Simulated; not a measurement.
# Charge states of V_C in SiC

A C vacancy (V_C) in SiC (F4̄3m), in a supercell of 54 atoms. The total energies were computed with r²SCAN. Formation energies are given under Si-rich conditions. Each straight piece belongs to one charge state, whose charge is the slope; dots mark the transition levels.

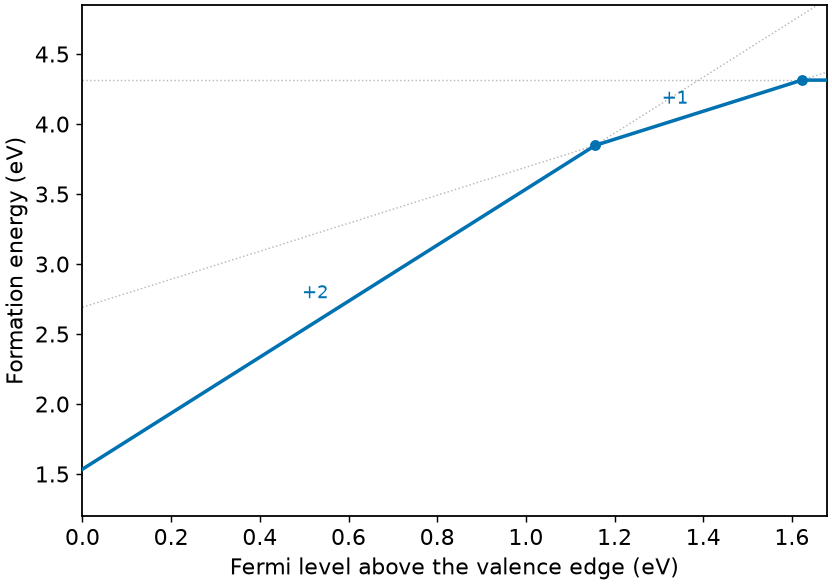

As the Fermi level rises through the gap, the lowest state goes +2 → +1 → 0. The transition levels are ε(+2/+1) = 1.16 eV and ε(+1/0) = 1.62 eV, counted from the valence edge. ε(+1/0) lies so close to a band edge that a cell of 54 atoms can't tell it from a shallow level.

Charge states from +2 to −2 were run. In charge states −1 and −2 carriers would sit in a band of the host, so they are left out. Charged states carry corrections for the periodic images and the potential's zero, of up to 0.44 eV. The gap is 1.68 eV in r²SCAN, as a rule still less than the measured one. Each limit is set by that element alone; where another compound of these elements is stable, the true range is narrower.

Measured cost of this study's runs, whether or not they are used above, all on 4 threads of Arm Neoverse V1, shared host:

| run | level | formula | atoms | charge | k-mesh | cutoff | runs | wall time |
| --- | --- | --- | --- | --- | --- | --- | --- | --- |
| relaxation of atoms | r2SCAN | Si27C26 | 53 | -2 to +2 | 2×2×2 | 500 eV | 3 | 2.1 to 6.8 min each |
| relaxation of atoms | r2SCAN, spin-polarised | Si27C26 | 53 | -2 to +1 | 2×2×2 | 500 eV | 4 | 6.3 to 14 min each |
| relaxation of atoms | r2SCAN | SiC | 2 | 0 | 6×6×6 | 500 eV | 1 | 1.2 s |
| SCF, from a saved state | r2SCAN | Si27C26 | 53 | -2 to +2 | 2×2×2 | 500 eV | 8 | 23 to 40 s each |
| SCF and fields at the nuclei, from a saved state | r2SCAN, spin-polarised | Si27C26 | 53 | -2 to +1 | 2×2×2 | 500 eV | 4 | 57 to 59 s each |
| SCF and bands | r2SCAN | SiC | 2 | 0 | 6×6×6 | 500 eV | 1 | 2.1 s |
| place-levels (post-processing) | r2SCAN | Si27C26 | 53 | 0 | – | – | 1 | 0.74 s |

Each time is that of one step. Some steps read the files of earlier runs, which need not all be listed here.
